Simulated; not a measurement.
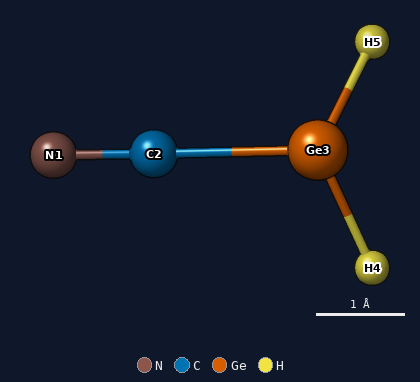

Fig. 1: The structure as given in the input (ball-and-stick view, seen on its broad side; atoms are numbered from 1 in the order of the input). Sticks mark near contacts. Bond lengths as drawn: C–Ge 1.91 Å, C–N 1.15 Å and Ge–H 1.53 Å.

**Run report: CH2GeN, geometry relaxation**

The run: geometry relaxation of CH2GeN, multiplicity 2, SMILES N#[C][GeH2]. Method and program: wB97X-V/def2-SVP, UKS.

The geometry comes from this level: PBE0-D4/def2-TZVP. Figures and captions count atoms from 1; the log counts them from 0 in places.

Input:
```yaml
crystal:
  periodic: [false, false, false]
  atoms:
    - {symbol: "N", position_ang: [1.590700, -1.029300, 1.293200]}
    - {symbol: C, position_ang: [0.838400, -0.535900, 0.570400]}
    - {symbol: Ge, position_ang: [-0.315900, 0.241400, -0.740100]}
    - {symbol: H, position_ang: [-1.658900, -0.498000, -0.695900]}
    - {symbol: H, position_ang: [-0.404300, 1.748400, -0.468900]}
basis:
  gaussian:
    orbitals: def2-SVP
magnetization:
  spin_polarized: true
  initial_magnetization: 1
hamiltonian:
  xc: {name: wB97X-V}
relax: {}
```

Hardware: 1 thread of Arm Neoverse N1, 60 GiB of memory available, shared host.

Launched with:
```bash
dft run run.yaml --threads 1 --pin off --max-ram 3480MiB --events-out events.jsonl --progress --plain --runs-dir runs
```

The program's output:
```
The last accepted step is kept in runs//last_step.txt (removed where the run ends without a failure and the disk answers)
Functional definition: wB97X-V
  name "wB97X-V"
  parameter omega = 0.3/bohr
  parameter cx = 0.167
  parameter cx1 = 0.603
  parameter cx2 = 1.194
  parameter css0 = 0.556
  parameter css1 = -0.257
  parameter cos0 = 1.219
  parameter cos1 = -1.850
  parameter b = 6.0
  parameter c = 0.01
  exchange = spin_sum(e_x_unif_sr(omega)*poly(b97_u_x, 1 - cx, cx1, cx2)) + cx*exact_x_sr(omega) + exact_x_lr(omega)
  correlation = spin_sum(e_c_pw_same_spin*poly(b97_u_same, css0, css1))
      + integral(e_c_pw_opposite_spin*poly(b97_u_opposite, cos0, cos1)) + vv10(b, c)
777 factors; integrals over basis functions are off by at most 2.6e-4 eV
200 factors; integrals over basis functions are off by at most 9.0e-7 eV
mean field evaluation 1: about -59056.7445 eV, gradient 2.8e1 eV
mean field evaluation 2: about -59055.2867 eV, gradient 3.6e1 eV
mean field evaluation 4: about -59060.6429 eV, gradient 1.9e0 eV
mean field evaluation 8: about -59060.6922 eV, gradient 5.8e-2 eV
mean field evaluation 16: about -59060.6923 eV, gradient 2.0e-4 eV
mean field -59060.69231759 eV, -2170.4404098964 hartree, gradient 3.3e-5 eV, S^2 0.753518; 0 other end points of the search recorded, 0 dependent functions left out
the calculation of the forces begins
reference -59060.69231689 eV, -2170.4404098706 hartree; 24, 23 occupied and 46, 47 virtual orbitals, 777 factors
relax step   1: F+E_penalty+E_count = -59060.69231759 eV  Δ(F+E_penalty+E_count) = +0.000e0 eV  max|allowed force component| = 5.440e-1 eV/Å  Δτ_max = 0.0000 Å  (34 SCF iters, accepted)
these checks for a lower state are left out or cut short: starts, cluster_reference, orbital_swaps, neighbouring_geometries, increment
777 factors; integrals over basis functions are off by at most 2.7e-4 eV
200 factors; integrals over basis functions are off by at most 9.1e-7 eV
mean field -59060.69614200 eV, -2170.4405504407 hartree, gradient 2.6e-5 eV, S^2 0.753611; 0 other end points of the search recorded, 0 dependent functions left out
the calculation of the forces begins
reference -59060.69614129 eV, -2170.4405504148 hartree; 24, 23 occupied and 46, 47 virtual orbitals, 777 factors
relax step   2: F+E_penalty+E_count = -59060.69614200 eV  Δ(F+E_penalty+E_count) = -3.824e-3 eV  max|allowed force component| = 1.156e-1 eV/Å  Δτ_max = 0.0107 Å  (37 SCF iters, accepted)
these checks for a lower state are left out or cut short: starts, cluster_reference, orbital_swaps, neighbouring_geometries, increment
777 factors; integrals over basis functions are off by at most 2.7e-4 eV
200 factors; integrals over basis functions are off by at most 9.1e-7 eV
mean field evaluation 32: about -59060.6964 eV, gradient 1.5e-4 eV
mean field -59060.69638141 eV, -2170.4405592389 hartree, gradient 2.0e-5 eV, S^2 0.753548; 0 other end points of the search recorded, 0 dependent functions left out
the calculation of the forces begins
reference -59060.69638070 eV, -2170.4405592130 hartree; 24, 23 occupied and 46, 47 virtual orbitals, 777 factors
relax step   3: F+E_penalty+E_count = -59060.69638141 eV  Δ(F+E_penalty+E_count) = -2.394e-4 eV  max|allowed force component| = 2.803e-2 eV/Å  Δτ_max = 0.0026 Å  (33 SCF iters, accepted)
these checks for a lower state are left out or cut short: starts, cluster_reference, orbital_swaps, neighbouring_geometries, increment
777 factors; integrals over basis functions are off by at most 2.6e-4 eV
200 factors; integrals over basis functions are off by at most 9.2e-7 eV
mean field -59060.69642144 eV, -2170.4405607099 hartree, gradient 2.0e-5 eV, S^2 0.753517; 0 other end points of the search recorded, 0 dependent functions left out
the calculation of the forces begins
reference -59060.69642073 eV, -2170.4405606840 hartree; 24, 23 occupied and 46, 47 virtual orbitals, 777 factors
relax step   4: F+E_penalty+E_count = -59060.69642144 eV  Δ(F+E_penalty+E_count) = -4.003e-5 eV  max|allowed force component| = 1.719e-2 eV/Å  Δτ_max = 0.0020 Å  (32 SCF iters, accepted)
these checks for a lower state are left out or cut short: starts, cluster_reference, orbital_swaps, neighbouring_geometries, increment
777 factors; integrals over basis functions are off by at most 2.6e-4 eV
200 factors; integrals over basis functions are off by at most 9.2e-7 eV
mean field -59060.69644662 eV, -2170.4405616352 hartree, gradient 2.6e-5 eV, S^2 0.753502; 0 other end points of the search recorded, 0 dependent functions left out
the calculation of the forces begins
reference -59060.69644591 eV, -2170.4405616093 hartree; 24, 23 occupied and 46, 47 virtual orbitals, 777 factors
relax step   5: F+E_penalty+E_count = -59060.69644662 eV  Δ(F+E_penalty+E_count) = -2.518e-5 eV  max|allowed force component| = 1.710e-2 eV/Å  Δτ_max = 0.0018 Å  (30 SCF iters, accepted)
these checks for a lower state are left out or cut short: starts, cluster_reference, orbital_swaps, neighbouring_geometries, increment
777 factors; integrals over basis functions are off by at most 2.6e-4 eV
200 factors; integrals over basis functions are off by at most 9.2e-7 eV
mean field -59060.69644559 eV, -2170.4405615975 hartree, gradient 2.0e-5 eV, S^2 0.753501; 0 other end points of the search recorded, 0 dependent functions left out
the calculation of the forces begins
reference -59060.69644489 eV, -2170.4405615717 hartree; 24, 23 occupied and 46, 47 virtual orbitals, 777 factors
relax step   6: F+E_penalty+E_count = -59060.69644559 eV  Δ(F+E_penalty+E_count) = +1.026e-6 eV  max|allowed force component| = 1.660e-2 eV/Å  Δτ_max = 0.0018 Å  (30 SCF iters, rejected (line search))
these checks for a lower state are left out or cut short: starts, cluster_reference, orbital_swaps, neighbouring_geometries, increment
777 factors; integrals over basis functions are off by at most 2.6e-4 eV
200 factors; integrals over basis functions are off by at most 9.2e-7 eV
mean field -59060.69645663 eV, -2170.4405620032 hartree, gradient 4.6e-5 eV, S^2 0.753505; 0 other end points of the search recorded, 0 dependent functions left out
the calculation of the forces begins
reference -59060.69645592 eV, -2170.4405619773 hartree; 24, 23 occupied and 46, 47 virtual orbitals, 777 factors
relax step   7: F+E_penalty+E_count = -59060.69645663 eV  Δ(F+E_penalty+E_count) = -1.001e-5 eV  max|allowed force component| = 3.961e-3 eV/Å  Δτ_max = 0.0009 Å  (27 SCF iters, accepted)
777 factors; integrals over basis functions are off by at most 2.6e-4 eV
200 factors; integrals over basis functions are off by at most 9.2e-7 eV
mean field evaluation 64: about -59060.6741 eV, gradient 1.8e-1 eV
```

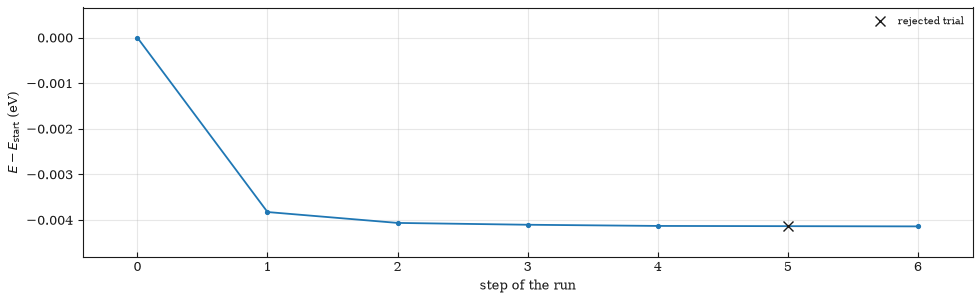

Fig. 2: Progress of the relaxation, step by step (the first geometry is step 0 here and step 1 in the log). The largest move after the best rigid fit is that of N1, 0.011 Å. By element the largest moves are N 0.011 Å, Ge 0.010 Å, C 0.008 Å, H 0.006 Å. Among the contacts that change: C2–Ge3 1.912 → 1.923 Å, N1–C2 1.154 → 1.161 Å. The energy falls by 0.004 eV in 6 geometry steps. The largest force component goes from 0.54 to 0.004 eV/Å. The line search rejected the trial step at point 5 (counted from 0) and went back. (Atoms are counted from 1 in the order of the input.)

```
mean field -59060.69645663 eV, -2170.4405620032 hartree, gradient 4.6e-5 eV, S^2 0.753505; 1 other end points of the search recorded, 0 dependent functions left out
the calculation of the forces begins
reference -59060.69645592 eV, -2170.4405619773 hartree; 24, 23 occupied and 46, 47 virtual orbitals, 777 factors
Total energy: -59060.69645592 eV, -2170.4405619773 hartree
Atom 0 at     1.594181    -1.032226     1.303786 Å, force    -0.001598     0.000714     0.001795 eV/Å
Atom 1 at     0.845068    -0.539299     0.567096 Å, force     0.001191    -0.000257    -0.003961 eV/Å
Atom 2 at    -0.317423     0.243181    -0.749736 Å, force     0.000110    -0.000208     0.001450 eV/Å
Atom 3 at    -1.661678    -0.492827    -0.694490 Å, force     0.000419     0.000379     0.000403 eV/Å
Atom 4 at    -0.410149     1.747771    -0.467957 Å, force    -0.000123    -0.000629     0.000312 eV/Å
Dipole moment:    -0.482064     0.319562    -0.497397 e Å
```

Trajectory as extended XYZ (Å, eV, eV/Å), 7 frames, from step=1 to step=7:
```
5
Properties=species:S:1:pos:R:3:forces:R:3 step=1 energy=-59060.69232
N     1.5907   -1.0293    1.2932    0.5422  -0.3579   0.5440
C     0.8384   -0.5359    0.5704   -0.4142   0.2730  -0.4097
Ge   -0.3159    0.2414   -0.7401   -0.1149   0.0790  -0.1436
H    -1.6589   -0.4980   -0.6959    0.0021   0.0190   0.0062
H    -0.4043    1.7484   -0.4689   -0.0152  -0.0131   0.0031
5
Properties=species:S:1:pos:R:3:forces:R:3 step=2 energy=-59060.69614
N     1.5969   -1.0335    1.3009   -0.0701   0.0445  -0.0517
C     0.8421   -0.5380    0.5704    0.1156  -0.0746   0.0976
Ge   -0.3154    0.2417   -0.7460   -0.0529   0.0349  -0.0515
H    -1.6616   -0.4905   -0.6964   -0.0003  -0.0096   0.0021
H    -0.4120    1.7468   -0.4702    0.0077   0.0048   0.0036
5
Properties=species:S:1:pos:R:3:forces:R:3 step=3 energy=-59060.69638
N     1.5966   -1.0334    1.3016   -0.0189   0.0110  -0.0037
C     0.8431   -0.5385    0.5705    0.0280  -0.0166   0.0081
Ge   -0.3172    0.2429   -0.7475   -0.0097   0.0065  -0.0101
H    -1.6620   -0.4924   -0.6962    0.0002  -0.0006   0.0028
H    -0.4105    1.7481   -0.4697    0.0003  -0.0003   0.0028
5
Properties=species:S:1:pos:R:3:forces:R:3 step=4 energy=-59060.69642
N     1.5955   -1.0328    1.3025   -0.0018   0.0000   0.0101
C     0.8438   -0.5388    0.5693    0.0029   0.0000  -0.0172
Ge   -0.3172    0.2430   -0.7495   -0.0007  -0.0004   0.0080
H    -1.6617   -0.4925   -0.6950   -0.0006  -0.0006  -0.0006
H    -0.4104    1.7477   -0.4686    0.0002   0.0009  -0.0004
5
Properties=species:S:1:pos:R:3:forces:R:3 step=5 energy=-59060.69645
N     1.5946   -1.0324    1.3034    0.0021  -0.0020   0.0085
C     0.8447   -0.5392    0.5679   -0.0057   0.0049  -0.0171
Ge   -0.3175    0.2432   -0.7500    0.0033  -0.0028   0.0094
H    -1.6617   -0.4929   -0.6946    0.0007   0.0010  -0.0003
H    -0.4101    1.7478   -0.4680   -0.0005  -0.0010  -0.0005
5
Properties=species:S:1:pos:R:3:forces:R:3 step=6 energy=-59060.69645 accepted=F
N     1.5935   -1.0318    1.3041    0.0016  -0.0011   0.0020
C     0.8453   -0.5394    0.5662   -0.0027   0.0019  -0.0034
Ge   -0.3179    0.2435   -0.7497    0.0166  -0.0097  -0.0027
H    -1.6610   -0.4927   -0.6942   -0.0134  -0.0061   0.0009
H    -0.4099    1.7471   -0.4677   -0.0021   0.0151   0.0031
5
Properties=species:S:1:pos:R:3:forces:R:3 step=7 energy=-59060.69646
N     1.5942   -1.0322    1.3038   -0.0016   0.0007   0.0018
C     0.8451   -0.5393    0.5671    0.0012  -0.0003  -0.0040
Ge   -0.3174    0.2432   -0.7497    0.0001  -0.0002   0.0014
H    -1.6617   -0.4928   -0.6945    0.0004   0.0004   0.0004
H    -0.4101    1.7478   -0.4680   -0.0001  -0.0006   0.0003
```

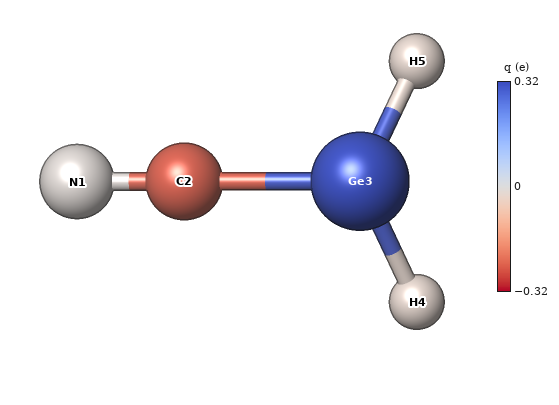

Fig. 3: Mulliken charges, as the colour of each atom (ball-and-stick view, seen on its broad side; atoms are numbered from 1 in the order of the input). By element: N −0.01, C −0.24, Ge +0.31 and H −0.03 e.

Key numbers:

| quantity | value |
| --- | --- |
| outcome | converged |
| total energy | −2170.440562 hartree |
| basis functions | 70 |
| largest force | 0.004 eV/Å |
| ⟨S²⟩ | 0.754 |
| SCF solution under orbital rotations | stable |
| dipole moment | 3.66 D |
| wall time | 2.2 min |
| peak memory | 0.27 GiB |
